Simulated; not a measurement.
# Single-point calculation, with input and output: Mg7CuO8

The run: single-point calculation of Mg7CuO8 (defect cell, 16 atoms in the cell). Method and program: DFT, PBE, PAW, plane waves, scalar-relativistic, spin-polarised.

It belongs to a series of runs on one base structure; here: parallel moments, default search for lower states. Figures and captions count atoms from 1; the log counts them from 0 in places.

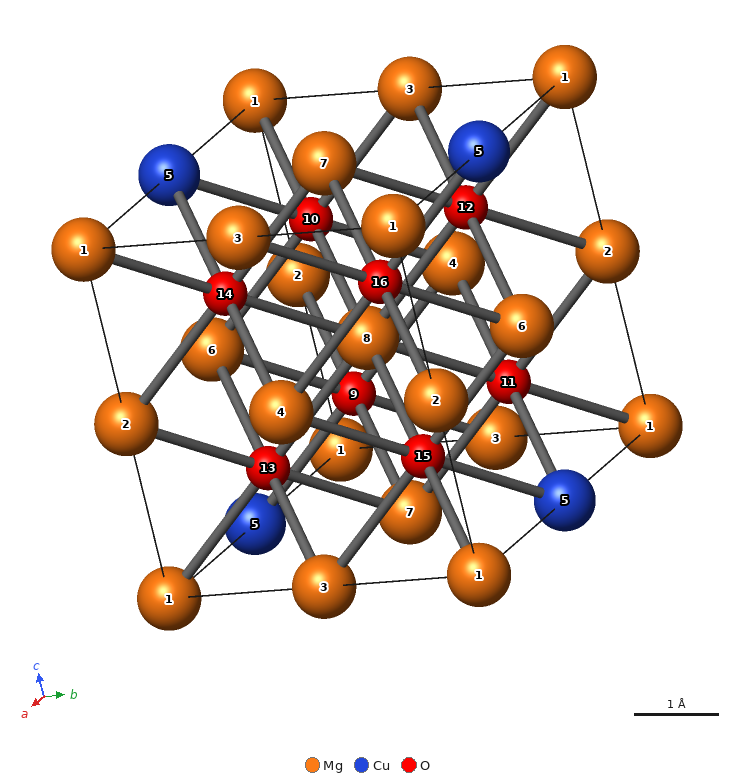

**Figure 1.** The structure (ball-and-stick view of the cell of the calculation, seen slightly off an axis; atoms are numbered from 1 in the order of the input). An atom can appear more than once, as a periodic image.

Key numbers

| quantity | value |
| --- | --- |
| outcome | converged |
| electrons treated | 137 |
| free energy | −24649.1741 eV |
| Fermi energy | 8.887 eV |
| net moment of the cell | 1.00 μB |
| integrated absolute moment | 1.09 μB |
| pressure | −8.87 GPa |
| largest force (length of the vector) | 0.389 eV/Å |
| hardware | 4 threads of Arm Neoverse V1, 24 GiB of memory available, shared host |
| wall time | 2.3 s (CPU time 8 s) |
| peak memory | 0.55 GiB |

Remarks

The k-point mesh may be coarse for a cell of this size, so the results may not be converged.

Input
```yaml
crystal:
  lattice:
    - [0.0, 4.3554, 4.3554]
    - [4.3554, 0.0, 4.3554]
    - [4.3554, 4.3554, 0.0]
  atoms:
    - { symbol: Mg, position: [0.0, 0.0, 0.0] }
    - { symbol: Mg, position: [0.0, 0.0, 0.5] }
    - { symbol: Mg, position: [0.0, 0.5, 0.0] }
    - { symbol: Mg, position: [0.0, 0.5, 0.5] }
    - { symbol: Cu, position: [0.5, 0.0, 0.0], spin: 1.0 }
    - { symbol: Mg, position: [0.5, 0.0, 0.5] }
    - { symbol: Mg, position: [0.5, 0.5, 0.0] }
    - { symbol: Mg, position: [0.5, 0.5, 0.5] }
    - { symbol: O, position: [0.25, 0.25, 0.25] }
    - { symbol: O, position: [0.25, 0.25, 0.75] }
    - { symbol: O, position: [0.25, 0.75, 0.25] }
    - { symbol: O, position: [0.25, 0.75, 0.75] }
    - { symbol: O, position: [0.75, 0.25, 0.25] }
    - { symbol: O, position: [0.75, 0.25, 0.75] }
    - { symbol: O, position: [0.75, 0.75, 0.25] }
    - { symbol: O, position: [0.75, 0.75, 0.75] }
magnetization:
  spin_polarized: true
hamiltonian:
  xc: pbe
  pseudopotentials: { kind: paw }
basis:
  ecutwfc: 420
kpoints:
  mp_grid: { grid: [2, 2, 2] }
scf:
  occupations: { method: fermi_dirac, width: 0.01 }
output:
  forces: true
  stress: true
```

Command:
```bash
dft run input.yaml --threads 4 --pin off --max-ram 9216MiB --backend cpu --events-out ev --progress --plain --runs-dir out
```

Output
```
Engine: dft, aarch64-unknown-linux-gnu
Pseudopotentials: kind: paw
Pseudopotential: Mg, paw, valence charge 10, recommended cutoff 420 eV (normal), Mg.paw
Pseudopotential: Cu, paw, valence charge 19, recommended cutoff 420 eV (normal), Cu.paw
Pseudopotential: O, paw, valence charge 6, recommended cutoff 420 eV (normal), O.paw
Functional definition: PBE
  parameter kappa = 0.804
  parameter beta = 0.06672455060314922
  exchange = pbe_x(kappa = kappa, mu = beta*pi^2/3)
  correlation = pbe_c(beta = beta)
Crystal: 16 atoms, lattice volume = 165.240 Å³
Basis set: ecut = 420 eV, 3215 PW (Γ), exchange–correlation on 90×90×90 points (8 copies of the dense FFT grid, shifted against one another)
Bands: 85, of which v1, the nominal top of the filled ones, is band 69 counted from 1 (68 counted from 0)
Symmetry: 48 space group operations
Space group: Fm-3m (ITA 225), of the structure as read, at distance tolerance 5.5e-5 Å
Magnetic group: BNS 225.116 (UNI 1618), of the structure as read, at distance tolerance 5.5e-5 Å
k-points: 3 of 8
Non-local potential: Mg, projectors of the file, l = 0: 3, l = 1: 2, l = 2: 1
Non-local potential: Cu, projectors of the file, l = 0: 3, l = 1: 2, l = 2: 3, l = 3: 1
Non-local potential: O, projectors of the file, l = 0: 2, l = 1: 2, l = 2: 1
PAW form: soft (Blöchl's): semilocal exchange-correlation on the pseudo side does not see the compensation charge
PAW one-centre angular grid: Mg, 110 points (default); XC on 64 Gauss nodes
PAW one-centre angular grid: Cu, 590 points (default); XC on 64 Gauss nodes
PAW one-centre angular grid: O, 110 points (default); XC on 64 Gauss nodes
Initial density: superposition of atomic densities (chi_scale 0.1, normalization cell, long waves kept (reshape's long-wave potential 0.00 eV rms))
Starting moments: Σ|m| = 1 μB on 1 of 16 sites
Initial wavefunctions: pseudopotential atomic-orbital guess
Functional: x = pbe(κ = 0.804, μ = 0.2195149727645171), c = pbe(β = 0.06672455060314922)
iter 1 solved again at ethr=2.97e-3 eV; its pass at ethr=3.10e-3 eV (dr2=4.07e0 eV) is discarded
SCF iter   1: F=—  HF=-24649.270021 eV  |F-HF|=—  |Δ(HF+E_count)|=         —  Δρ=3.96e-2 (↑3.37e-2 ↓3.96e-2)  dr2=4.07e0  dr2_m=2.79e-1  M=1.000 μB ∫|m|=1.014 μB  β_m=0.30  ethr=2.97e-3  ⟨swp⟩=1.0  Hψ=2367  notcnv=0
preconditioner: auto → Resta (q_TF=auto, 2.644 Å⁻¹)  ε∞=4.1  [insulator: Δε(μ)=0.222 eV  Ē_g=13.976 eV  σ=0.010 eV  W_gap=0.62  n_scr=58 (ndim 8)  ℏωp=24.7 eV  f_vac=0.000  D(μ)=23.44/eV (n_scr^D=338)  ε∞_Penn≈4.1]
spin=Collinear: Resta preconditioning applied to the charge; magnetization (m = ρ↑ − ρ↓) channel mixes plain (no charge-response kernel on spin).
SCF iter   2: F=—  HF=-24649.005691 eV  |F-HF|=—  |Δ(HF+E_count)|=   2.64e-1  Δρ=2.46e-2 (↑2.43e-2 ↓2.46e-2)  dr2=2.21e0  dr2_m=8.03e-2  M=1.000 μB ∫|m|=1.026 μB  β_m=0.30  ethr=2.97e-3  ⟨swp⟩=2.3  Hψ=611  notcnv=0
spin-set hold released at iteration 2 (site moments show no strong build): the magnetisation degrees of freedom join the quasi-Newton model from the next iteration; the mixer history was kept
SCF iter   3: F=—  HF=-24649.070884 eV  |F-HF|=—  |Δ(HF+E_count)|=   6.52e-2  Δρ=1.28e-2 (↑8.58e-3 ↓1.28e-2)  dr2=2.80e-1  dr2_m=8.30e-2  M=1.000 μB ∫|m|=1.033 μB  β_m=0.30  ethr=1.61e-3  ⟨swp⟩=3.0  Hψ=937  notcnv=0  defer=56
SCF iter   4: F=—  HF=-24649.153684 eV  |F-HF|=—  |Δ(HF+E_count)|=   8.28e-2  Δρ=5.39e-3 (↑5.39e-3 ↓4.20e-3)  dr2=6.30e-2  dr2_m=1.47e-2  M=1.000 μB ∫|m|=1.052 μB  β_m=0.52  ethr=2.05e-4  ⟨swp⟩=3.0  Hψ=887  notcnv=0  defer=56
SCF iter   5: F=—  HF=-24649.171069 eV  |F-HF|=—  |Δ(HF+E_count)|=   1.74e-2  Δρ=3.05e-3 (↑1.27e-3 ↓3.05e-3)  dr2=1.41e-2  dr2_m=3.89e-3  M=1.000 μB ∫|m|=1.072 μB  β_m=0.57  ethr=4.60e-5  ⟨swp⟩=3.0  Hψ=1027  notcnv=0  defer=56
SCF iter   6: F=—  HF=-24649.173425 eV  |F-HF|=—  |Δ(HF+E_count)|=   2.36e-3  Δρ=9.90e-4 (↑4.29e-4 ↓9.90e-4)  dr2=2.51e-3  dr2_m=2.43e-4  M=1.000 μB ∫|m|=1.082 μB  β_m=0.76  ethr=1.03e-5  ⟨swp⟩=2.0  Hψ=674  notcnv=0  defer=56
SCF iter   7: F=—  HF=-24649.174037 eV  |F-HF|=—  |Δ(HF+E_count)|=   6.12e-4  Δρ=2.65e-4 (↑2.65e-4 ↓2.34e-4)  dr2=2.74e-4  dr2_m=6.81e-6  M=1.000 μB ∫|m|=1.088 μB  β_m=0.73  ethr=1.83e-6  ⟨swp⟩=2.0  Hψ=653  notcnv=0  defer=56
SCF iter   8: F=—  HF=-24649.174056 eV  |F-HF|=—  |Δ(HF+E_count)|=   1.96e-5  Δρ=2.19e-4 (↑6.37e-5 ↓2.19e-4)  dr2=7.73e-5  dr2_m=1.62e-5  M=1.000 μB ∫|m|=1.089 μB  β_m=0.79  ethr=2.00e-7  ⟨swp⟩=2.0  Hψ=662  notcnv=0  defer=56
SCF iter   9: F=—  HF=-24649.174139 eV  |F-HF|=—  |Δ(HF+E_count)|=   8.33e-5  Δρ=9.70e-5 (↑3.07e-5 ↓9.70e-5)  dr2=1.69e-5  dr2_m=2.03e-6  M=1.000 μB ∫|m|=1.088 μB  β_m=0.89  ethr=5.64e-8  ⟨swp⟩=2.0  Hψ=603  notcnv=0  defer=56
SCF iter  10: F=—  HF=-24649.174138 eV  |F-HF|=—  |Δ(HF+E_count)|=   9.75e-7  Δρ=1.36e-5 (↑9.24e-6 ↓1.36e-5)  dr2=5.93e-7  dr2_m=2.36e-8  M=1.000 μB ∫|m|=1.088 μB  β_m=0.84  ethr=1.23e-8  ⟨swp⟩=2.0  Hψ=610  notcnv=0  defer=56
SCF iter  11: F=—  HF=-24649.174138 eV  |F-HF|=—  |Δ(HF+E_count)|=   1.98e-8  Δρ=1.33e-5 (↑4.89e-6 ↓1.33e-5)  dr2=3.86e-7  dr2_m=3.21e-8  M=1.000 μB ∫|m|=1.089 μB  β_m=0.70  ethr=4.33e-10  ⟨swp⟩=2.2  Hψ=818  notcnv=0  defer=56
SCF iter  12: F=—  HF=-24649.174138 eV  |F-HF|=—  |Δ(HF+E_count)|=   5.70e-8  Δρ=4.22e-6 (↑1.64e-6 ↓4.22e-6)  dr2=4.11e-8  dr2_m=3.47e-9  M=1.000 μB ∫|m|=1.089 μB  β_m=0.85  ethr=7.30e-11  ⟨swp⟩=2.0  Hψ=1428  notcnv=0
SCF iter  13: F=-24649.174138 eV  HF=-24649.174138 eV  |F-HF|=2.19e-9  |Δ(HF+E_count)|=   6.19e-9  Δρ=1.06e-6 (↑4.12e-7 ↓1.06e-6)  dr2=2.65e-9  dr2_m=2.29e-10  M=1.000 μB ∫|m|=1.089 μB  ethr=3.00e-11  ⟨swp⟩=3.0  Hψ=1118  notcnv=0
SCF 1 converged in 13 iterations: F = -24649.174138 eV  dr2 = 2.65e-9
  greatest PAW one-centre occupation: 1.000 electrons in one spin orbital (limit 2), on the Cu atom at site 4 (counted from 0), in its partial waves of l = 0
```

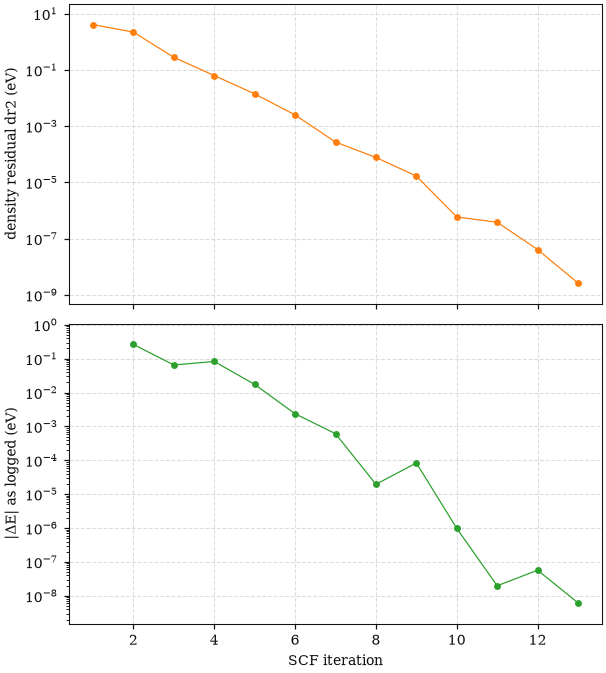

**Figure 2.** Convergence of the self-consistent field: density residual dr2 and size of the energy change against the SCF iteration. The residual falls at every step.

```
SCF converged after 13 iterations
Magnetization: 1.0000 μB (69.0000 up, 68.0000 down)
Absolute magnetization: 1.0866 μB (∫|ρ↑−ρ↓|, with the PAW one-centre terms)
Spin contamination: 0.0012 ħ² per cell (⟨S²⟩ above its minimum at these occupations)
Per-site moments (μB) at R_I (Å): [(-0.0006312808055979888, 0.8983012499999998), (-0.0006312808055977835, 0.8983012499999998), (-0.0006312808055978277, 0.8983012499999998), (0.0033787375498797955, 0.89830125), (0.6009991418420431, 0.8983012499999998), (-0.0006312808055976859, 0.89830125), (-0.0006312808055976191, 0.89830125), (-0.0006312808055976678, 0.89830125), (0.06740735673715346, 0.89830125), (0.06740735673715377, 0.89830125), (0.06740735673715383, 0.89830125), (-0.001355356031714264, 0.8983012499999998), (-0.0013553560317144003, 0.89830125), (0.06740735673715353, 0.8983012499999998), (0.06740735673715378, 0.8983012499999998), (0.06740735673715371, 0.8983012499999998)]
Free energy (F): -24649.174138 eV
Harris-Foulkes:  -24649.174138 eV  (|F-HF|=2.19e-9)
Internal energy: -24649.167523 eV  (E = F + TS)
E sigma→0 (E₀):  -24649.170831 eV
Entropy (-TS):   -0.006616 eV (-0.413 meV/atom)
Fermi energy:    8.887199 eV
--- Per-component energies (eV) ---
  E_band       = -2643.300449
  E_kinetic    = 2240.274051
  E_local      = -16997.899357  (includes V_loc(G=0)·N_el)
  E_nonlocal   = 1441.098287
  E_hartree    = 6374.283671
  E_xc         = -891.276117
  E_vxc        = -1141.915445  (∫ρ·V_xc dr)
  E_paw        = -4974.449147  (= ΣΔE_a)
  E_vpaw       = -933.443138  (= ΣTr[D̂ρ^β])
  E_aug_tail   = 0.019536  (compensation charges beyond the density's cutoff)
  E_ewald      = -11841.218447
  E_smearing   = -0.006616  (= −TS)
  E_closure    = -0.000000  (closes the sum)
  Σ components = -24649.174138   (vs F -24649.174138, Δ=0.00e0)
--- Forces (eV/Å), atoms counted from 1 ---
  atom   1  Mg    -0.00000000    -0.00000000     0.00000000
  atom   2  Mg    -0.00000000     0.00000000     0.00000000
  atom   3  Mg     0.00000000     0.00000000     0.00000000
  atom   4  Mg    -0.00000000    -0.00000000    -0.00000000
  atom   5  Cu     0.00000000     0.00000000     0.00000000
  atom   6  Mg    -0.00000000    -0.00000000    -0.00000000
  atom   7  Mg     0.00000000    -0.00000000     0.00000000
  atom   8  Mg    -0.00000000    -0.00000000    -0.00000000
  atom   9  O      0.38933845     0.00000000     0.00000000
  atom  10  O      0.00000000    -0.38933845     0.00000000
  atom  11  O     -0.00000000     0.00000000    -0.38933845
  atom  12  O      0.00000000     0.00000000    -0.00000000
  atom  13  O      0.00000000    -0.00000000    -0.00000000
  atom  14  O      0.00000000     0.00000000     0.38933845
  atom  15  O     -0.00000000     0.38933845     0.00000000
  atom  16  O     -0.38933845    -0.00000000    -0.00000000
  max |Σ_I F_I| component: 1.88e-18 eV/Å
--- Stress (GPa, compression-positive) ---
       -8.874855       0.000000      -0.000000
       -0.000000      -8.874855       0.000000
       -0.000000       0.000000      -8.874855
  P = ⅓ Tr σ = -8.8749 GPa (-88.749 kbar)
```

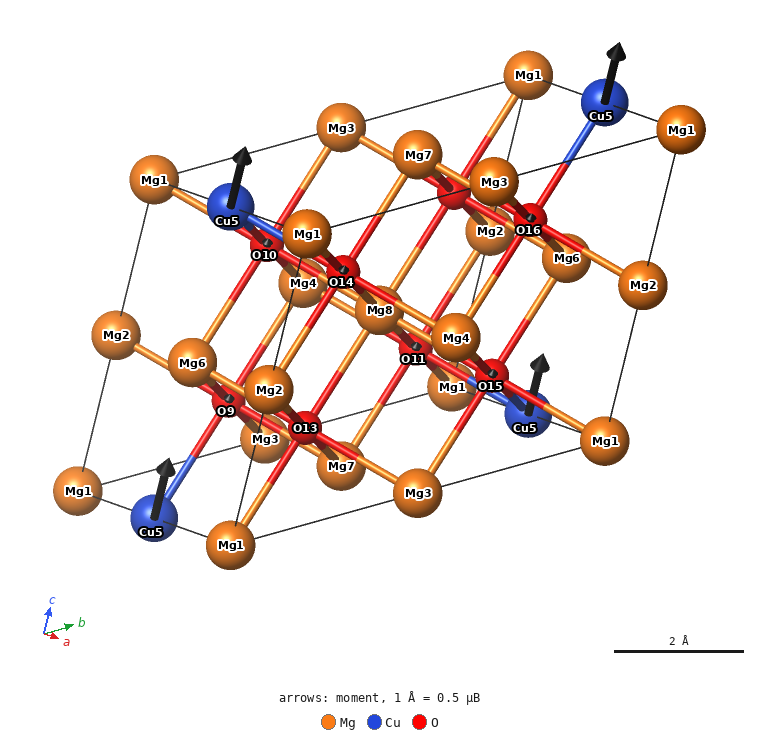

**Figure 3.** Magnetic moments of the sites as black arrows (ball-and-stick view of the cell of the calculation, seen slightly off an axis; atoms are numbered from 1 in the order of the input); small moments hardly show. The run is collinear, so the axis drawn is arbitrary. Site moments: Cu5 (0.60 μB); O9, O10, O11, O14, O15, O16 (0.07 μB). They are counted near the atoms and needn't add up to the moment of the cell.

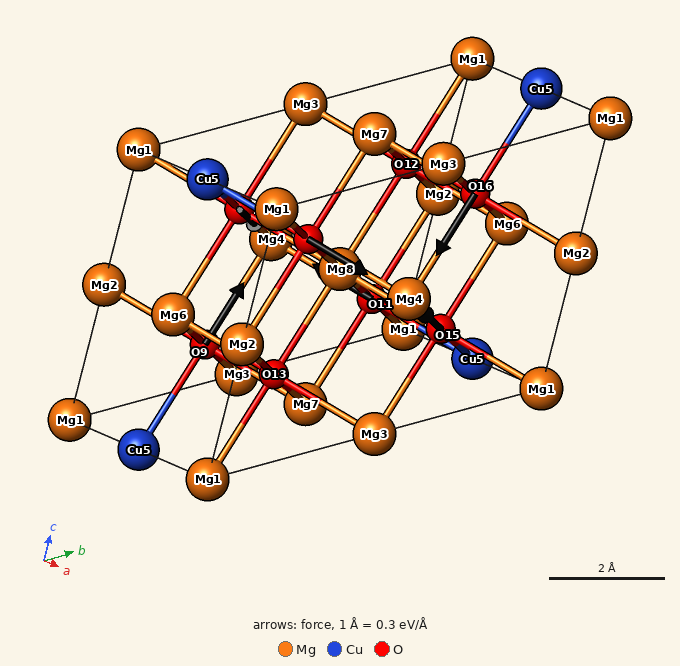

**Figure 4.** Forces on the atoms as black arrows (ball-and-stick view of the cell of the calculation, seen slightly off an axis; atoms are numbered from 1 in the order of the input). The largest act on O9, O10, O11, O14, O15, O16 (0.39 eV/Å). 
